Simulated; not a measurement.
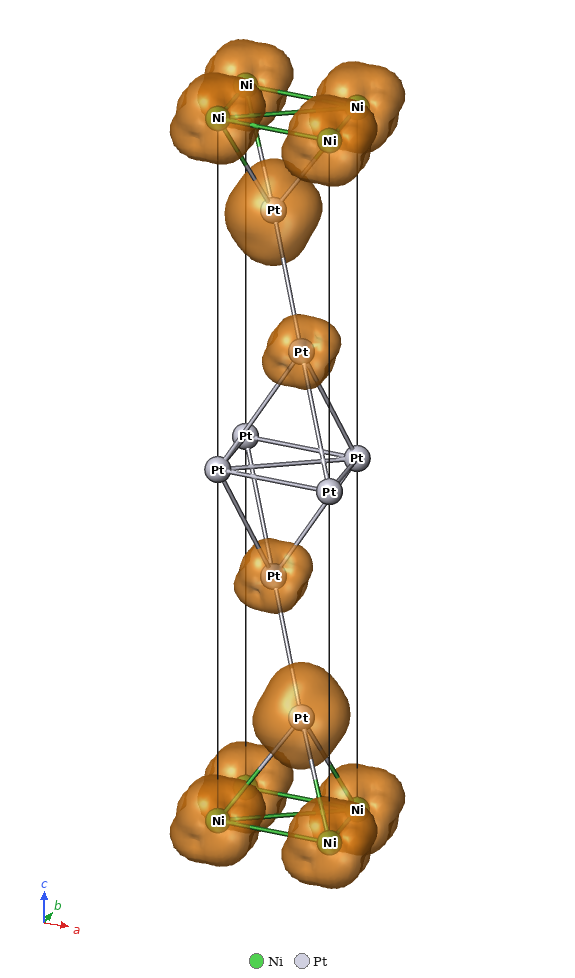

NiPt5. Isosurface of the spin density (up minus down) at +0.03 e/Å³ (orange), seen slightly off an axis. Sticks mark near contacts.

Space group P-3m1; a structure generated by program, which may or may not match a known phase; changed on purpose from its base cell (volume × 1.03, shape and atoms relaxed); computed pressure about −6 GPa in this cell; spin-polarised.

Method: DFT PBE, scalar-relativistic, plane waves, PAW.

In a PAW calculation such maps are meaningful between the atoms, not at the nuclei.

**Where is the spin, and how is it ordered?**

The largest spin moments sit on Ni: +0.9 μB in one cell of 6 atoms, with smaller moments on other sites: Pt (up to +0.29 μB): parallel main moments (a ferromagnetic arrangement) in this solution. The cell of the calculation (6 atoms) carries 1.7 μB of net spin moment.

Cost: the PBE fixed-volume relaxation behind this (6 atoms in its input) needed 2.8 min of wall time on 4 threads of Intel Xeon Platinum 8259CL (Skylake/Cascade Lake), with a peak memory of 1.4 GiB. The host was shared, so the time is rough. The program was a development build.
